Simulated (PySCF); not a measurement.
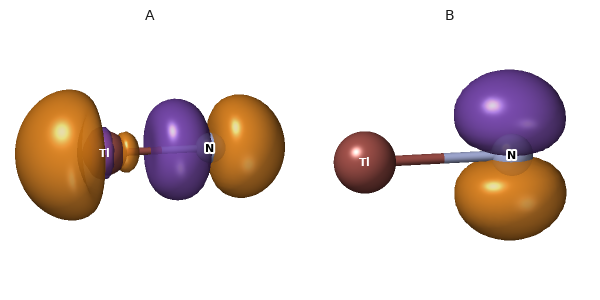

Figure. TlN (triplet). Two frontier α-spin orbitals, each drawn at the value that holds 80 % of its norm (orange and purple are the two phases), in no order; of a degenerate pair one member is drawn.

Core potentials replace the inner electrons of Tl.

These are results of PySCF, PBE0/cc-pVDZ(-PP), non-relativistic Hamiltonian with scalar-relativistic core potentials where named, at a bond length of 2.325 Å, not measurements.

Q: Name the orbitals and rank them from lowest to highest energy.

A: Orbital B: π, occupied in this spin, −7.57 eV; mainly on N (95 %).
Orbital A: σ, occupied in this spin, −5.86 eV; shared between the atoms (Tl 35 %, N 65 %).
